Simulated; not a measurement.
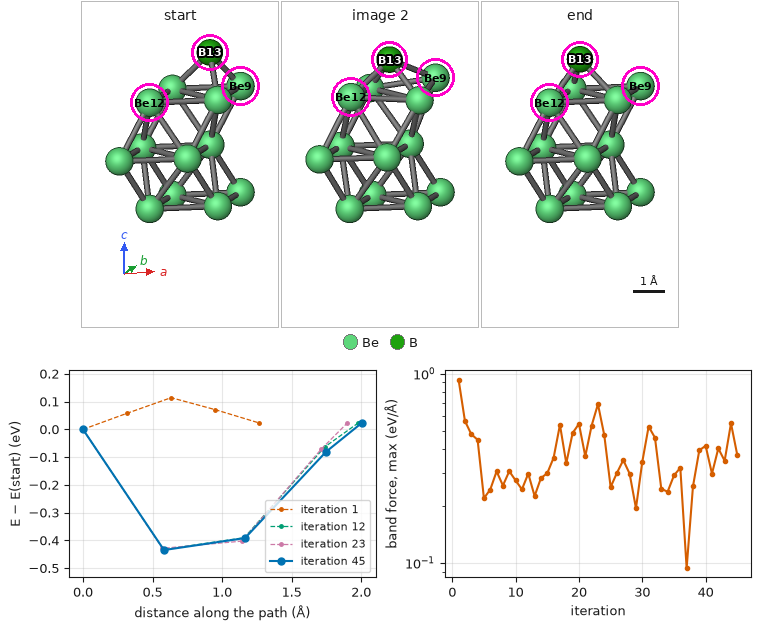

A nudged-elastic-band calculation for B on Be(0001) (13 atoms in the cell). Images are numbered from 0 (start) to 4 (end). The plot follows the band through its iterations. Style: ball-and-stick. Shown: the simulation cell, with the vacuum cut short (origin moved), slightly off an axis. The atoms that move most are ringed. Bonds to atoms that aren't drawn are left out.

Level of theory: DFT PBEsol, scalar-relativistic, plane waves, PAW.

The input:
```yaml
crystal:
  lattice:
    - [4.58, 0.0, 0.0]
    - [2.29, 3.966396, 0.0]
    - [0.0, 0.0, 14.58843]
  atoms:
    - { symbol: Be, position: [0.0, 0.0, 0.0685475] }
    - { symbol: Be, position: [0.5, 0.0, 0.0685475] }
    - { symbol: Be, position: [0.0, 0.5, 0.0685475] }
    - { symbol: Be, position: [0.5, 0.5, 0.0685475] }
    - { symbol: Be, position: [-0.1666667, 0.3333333, 0.1915364] }
    - { symbol: Be, position: [0.3333333, 0.3333333, 0.1915364] }
    - { symbol: Be, position: [-0.1666667, 0.8333333, 0.1915364] }
    - { symbol: Be, position: [0.3333333, 0.8333333, 0.1915364] }
    - { symbol: Be, position: [0.0, 0.0, 0.3145253] }
    - { symbol: Be, position: [0.5, 0.0, 0.3145253] }
    - { symbol: Be, position: [0.0, 0.5, 0.3145253] }
    - { symbol: Be, position: [0.5, 0.5, 0.3145253] }
    - { symbol: B, position: [0.8361387, 0.8161637, 0.4063789] }
basis:
  ecutwfc: 420.0
kpoints:
  mp_grid: { grid: [5, 5, 1] }
hamiltonian:
  xc: pbesol
scf:
  occupations: { method: gaussian, width: 0.1 }
  lower_state_search: "off"
  max_iter: 70
neb:
  images: 3
  f_tol: 0.05
  max_iterations: 45
  order_check: false
  constraints: [{ sites: [0, 1, 2, 3] }]
  final_atoms:
    - { symbol: Be, position: [0.0, 0.0, 0.0685474722] }
    - { symbol: Be, position: [0.5, 0.0, 0.0685474722] }
    - { symbol: Be, position: [-2.2e-08, 0.500000044, 0.0685474722] }
    - { symbol: Be, position: [0.499999978, 0.500000044, 0.0685474722] }
    - { symbol: Be, position: [-0.1666666813, 0.3333333627, 0.1915363751] }
    - { symbol: Be, position: [0.3333333187, 0.3333333627, 0.1915363751] }
    - { symbol: Be, position: [-0.1666667034, 0.8333334067, 0.1915363751] }
    - { symbol: Be, position: [0.3333332966, 0.8333334067, 0.1915363751] }
    - { symbol: Be, position: [0.0, 0.0, 0.3145252779] }
    - { symbol: Be, position: [0.5, 0.0, 0.3145252779] }
    - { symbol: Be, position: [-2.2e-08, 0.500000044, 0.3145252779] }
    - { symbol: Be, position: [0.499999978, 0.500000044, 0.3145252779] }
    - { symbol: B, position: [0.6666666373, 0.6666667254, 0.4022660423] }
```

Command:
```bash
dft run input.yaml --threads 1 --pin off --max-ram 3072MiB --backend cpu --events-out ev --progress --plain --runs-dir out
```

Question: Did the band converge, and can the barrier be trusted?

Answer: The result isn't final. The band hadn't converged when the run stopped after 45 iterations. The largest component of the band force went from 0.93 to 0.37 eV/Å. The end points weren't relaxed, so energies relative to them aren't barriers between minima. The first iteration put the highest image at 0.11 eV. Relative to the start the highest point is image 4 at +0.02 eV and the end lies at +0.02 eV, but the profile dips to −0.43 eV at image 1 on the way, so there may be an intermediate minimum, or an end is no minimum.

Limits of the set-up: the periodic images lie only 4.6 Å apart, so the values are limited by the cell's size.

The PBEsol path search behind this (13 atoms in its input) lasted 13 min of wall time on one thread of Arm Neoverse V2, with a peak memory of 0.54 GiB. The host was shared, and the program was a development build.
